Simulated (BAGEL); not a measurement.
# C2H4OSi (SMILES O=C=C[SiH3]) at RI-MP2/def2-SVPD (density fitting with qzvpp-jkfit)

What is the energy change on altering one bond length of C2H4OSi at RI-MP2/def2-SVPD (density fitting with qzvpp-jkfit)? 

Program for the calculation: BAGEL 1.2.2.

2 further runs of the same task are left out: 1 that didn't finish, 1 set aside as unsound or not needed.

## Step 1: The system as given

C2H4OSi has 8 atoms, charge 0, and is taken as a singlet. As SMILES, `O=C=C[SiH3]`. Geometry: relaxed at PBE0-D4/def2-TZVP.

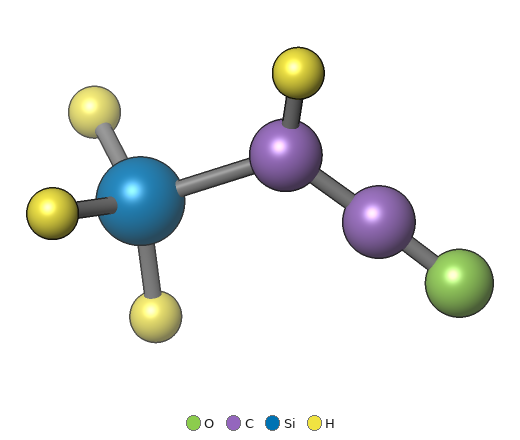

The structure, seen from a chosen angle (oxygen green, carbon purple, silicon blue, hydrogen yellow).

## Step 2: The energy at RI-MP2/def2-SVPD (density fitting with qzvpp-jkfit)

Contents of job.json:

```json
{ "bagel" : [

{
  "title" : "molecule",
  "basis" : "def2-svpd.json",
  "df_basis" : "qzvpp-jkfit",
  "angstrom" : true,
  "geometry" : [
    { "atom" : "O", "xyz" : [       1.434400,      -1.284900,       1.947200 ] },
    { "atom" : "C", "xyz" : [       1.186900,      -0.644700,       1.017800 ] },
    { "atom" : "C", "xyz" : [       0.866900,       0.072100,      -0.027300 ] },
    { "atom" : "Si", "xyz" : [      -0.904900,       0.278600,      -0.507900 ] },
    { "atom" : "H", "xyz" : [       1.678700,       0.527300,      -0.583100 ] },
    { "atom" : "H", "xyz" : [      -1.291100,       1.713700,      -0.489300 ] },
    { "atom" : "H", "xyz" : [      -1.142900,      -0.245400,      -1.878100 ] },
    { "atom" : "H", "xyz" : [      -1.735900,      -0.474000,       0.465000 ] }
  ]
},

{
  "title" : "hf"
},

{
  "title" : "mp2",
  "ncore" : 8
}

]}
```

The basis set def2-SVPD is read from a file made from the Basis Set Exchange's data (not shown).

Command:

```console
$ BAGEL_NUM_THREADS=1 BAGEL job.json > job.out
```

Standard output:

```text
* using 1 threads per process

  ===============================================================
  ===============================================================

  *** Geometry ***

  { "atom" : "O", "xyz" : [      2.710623,     -2.428109,      3.679675 ] },
  { "atom" : "C", "xyz" : [      2.242916,     -1.218306,      1.923363 ] },
  { "atom" : "C", "xyz" : [      1.638204,      0.136249,     -0.051590 ] },
  { "atom" : "Si", "xyz" : [     -1.710013,      0.526478,     -0.959792 ] },
  { "atom" : "H", "xyz" : [      3.172283,      0.996453,     -1.101899 ] },
  { "atom" : "H", "xyz" : [     -2.439825,      3.238424,     -0.924643 ] },
  { "atom" : "H", "xyz" : [     -2.159768,     -0.463739,     -3.549095 ] },
  { "atom" : "H", "xyz" : [     -3.280376,     -0.895730,      0.878723 ] },

  Number of auxiliary basis functions:      427

  Since a DF basis is specified, we compute 2- and 3-index integrals:
    o Being stored without compression. Storage requirement is 0.048 GB

  Number of basis functions:      119
  Number of electrons      :       38

    * METHOD: MOLECULE                             0.20

  *** RHF ***

  === Nuclear Repulsion ===
   136.9770011334

      * DIIS with orbital gradients will be used.

  === RHF iteration (def2-svpd.json) ===
      0       -441.45066343          0.01426093           0.08
      1       -441.55644678          0.01140328           0.08
      2       -441.63294493          0.00203339           0.08
      3       -441.63594117          0.00071976           0.08
      4       -441.63644190          0.00020421           0.08
      5       -441.63650297          0.00009388           0.08
      6       -441.63651971          0.00005322           0.08
      7       -441.63652585          0.00001142           0.08
      8       -441.63652609          0.00000576           0.08
      9       -441.63652612          0.00000252           0.08
     10       -441.63652613          0.00000072           0.08
     11       -441.63652613          0.00000024           0.08
     12       -441.63652613          0.00000007           0.08
     13       -441.63652613          0.00000003           0.08
     14       -441.63652613          0.00000001           0.08
     15       -441.63652613          0.00000001           0.08
    * SCF iteration converged.

    * Permanent dipole moment:
           (   -0.043347,    -0.368990,     0.516247) a.u.

    * METHOD: HF                                   1.50

  *** RHF ***

  === Nuclear Repulsion ===
   136.9770011334

      * DIIS with orbital gradients will be used.

  === RHF iteration (def2-svpd.json) ===
      0       -441.63652613          0.00000000           0.08
    * SCF iteration converged.

    * Permanent dipole moment:
           (   -0.043347,    -0.368991,     0.516247) a.u.

  === DF-MP2 calculation ===

    * freezing 8 orbitals
    * 3-index integral transformation done
    * assembly done

      MP2 correlation energy:   -0.5563781782      0.06

      MP2 total energy:       -442.1929043084

    * METHOD: MP2                                  0.25

  ===============================================================
```

Run time: 2.1 s. Hardware: 1 thread of Arm Neoverse V2, shared host; peak memory 0.14 GiB.

## Step 3: The distorted shape, same level

Contents of mp2.json:

```json
{ "bagel": [

{
  "title": "molecule",
  "basis": "def2-svpd.json",
  "df_basis": "qzvpp-jkfit",
  "angstrom": true,
  "geometry": [
    { "atom": "O", "xyz": [    1.530402,   -1.499944,    2.260736 ] },
    { "atom": "C", "xyz": [    1.282902,   -0.859744,    1.331336 ] },
    { "atom": "C", "xyz": [    0.866900,    0.072100,   -0.027300 ] },
    { "atom": "Si", "xyz": [   -0.904900,    0.278600,   -0.507900 ] },
    { "atom": "H", "xyz": [    1.678700,    0.527300,   -0.583100 ] },
    { "atom": "H", "xyz": [   -1.291100,    1.713700,   -0.489300 ] },
    { "atom": "H", "xyz": [   -1.142900,   -0.245400,   -1.878100 ] },
    { "atom": "H", "xyz": [   -1.735900,   -0.474000,    0.465000 ] }
  ]
},
{
  "title": "hf"
},
{
  "title": "mp2",
  "ncore": 8
}

]}
```

The basis set def2-SVPD is read from a file made from the Basis Set Exchange's data (not shown).

Command:

```console
$ BAGEL_NUM_THREADS=1 BAGEL mp2.json > mp2.out
```

Standard output:

```text
* using 1 threads per process

  ===============================================================
  ===============================================================

  *** Geometry ***

  { "atom" : "O", "xyz" : [      2.892041,     -2.834483,      4.272172 ] },
  { "atom" : "C", "xyz" : [      2.424333,     -1.624681,      2.515860 ] },
  { "atom" : "C", "xyz" : [      1.638204,      0.136249,     -0.051590 ] },
  { "atom" : "Si", "xyz" : [     -1.710013,      0.526478,     -0.959792 ] },
  { "atom" : "H", "xyz" : [      3.172283,      0.996453,     -1.101899 ] },
  { "atom" : "H", "xyz" : [     -2.439825,      3.238424,     -0.924643 ] },
  { "atom" : "H", "xyz" : [     -2.159768,     -0.463739,     -3.549095 ] },
  { "atom" : "H", "xyz" : [     -3.280376,     -0.895730,      0.878723 ] },

  Number of auxiliary basis functions:      427

  Since a DF basis is specified, we compute 2- and 3-index integrals:
    o Being stored without compression. Storage requirement is 0.048 GB

  Number of basis functions:      119
  Number of electrons      :       38

    * METHOD: MOLECULE                             0.21

  *** RHF ***

  === Nuclear Repulsion ===
   128.2964078539

      * DIIS with orbital gradients will be used.

  === RHF iteration (def2-svpd.json) ===
      0       -441.35108735          0.01535597           0.08
      1       -441.43900342          0.01323826           0.08
      2       -441.54606017          0.00189168           0.09
      3       -441.54905419          0.00082929           0.08
      4       -441.54956861          0.00016866           0.08
      5       -441.54959790          0.00006596           0.08
      6       -441.54960504          0.00003137           0.08
      7       -441.54960731          0.00001045           0.08
      8       -441.54960751          0.00000645           0.08
      9       -441.54960756          0.00000281           0.08
     10       -441.54960757          0.00000123           0.08
     11       -441.54960757          0.00000044           0.08
     12       -441.54960757          0.00000021           0.08
     13       -441.54960757          0.00000009           0.08
     14       -441.54960757          0.00000004           0.08
     15       -441.54960757          0.00000002           0.08
     16       -441.54960757          0.00000001           0.08
    * SCF iteration converged.

    * Permanent dipole moment:
           (   -0.292812,    -0.008461,    -0.018889) a.u.

    * METHOD: HF                                   1.62

  *** RHF ***

  === Nuclear Repulsion ===
   128.2964078539

      * DIIS with orbital gradients will be used.

  === RHF iteration (def2-svpd.json) ===
      0       -441.54960757          0.00000001           0.08
    * SCF iteration converged.

    * Permanent dipole moment:
           (   -0.292812,    -0.008460,    -0.018889) a.u.

  === DF-MP2 calculation ===

    * freezing 8 orbitals
    * 3-index integral transformation done
    * assembly done

      MP2 correlation energy:   -0.5651787615      0.07

      MP2 total energy:       -442.1147863342

    * METHOD: MP2                                  0.25

  ===============================================================
```

Run time: 2.2 s. Hardware: 1 thread of Arm Neoverse V2, shared host; peak memory 0.14 GiB.

## Step 4: Summary of results

Level: RI-MP2/def2-SVPD (density fitting with qzvpp-jkfit), 8 core orbitals frozen.

| quantity | value |
| --- | --- |
| first shape: total energy | -442.19290 Eh |
| first shape: correlation energy (8 core orbitals frozen) | -556.4 mEh |
| distorted shape: total energy | -442.11479 Eh |
| distorted shape: correlation energy (8 core orbitals frozen) | -565.2 mEh |
| energy change with the C2–C3 bond stretched from 1.307 to 1.699 Å | 2.126 eV |

**Reading.** With the C2–C3 bond stretched from 1.307 to 1.699 Å the energy rises by 2.13 eV (205 kJ/mol). The first shape isn't relaxed at this level, so the change isn't measured from a minimum.
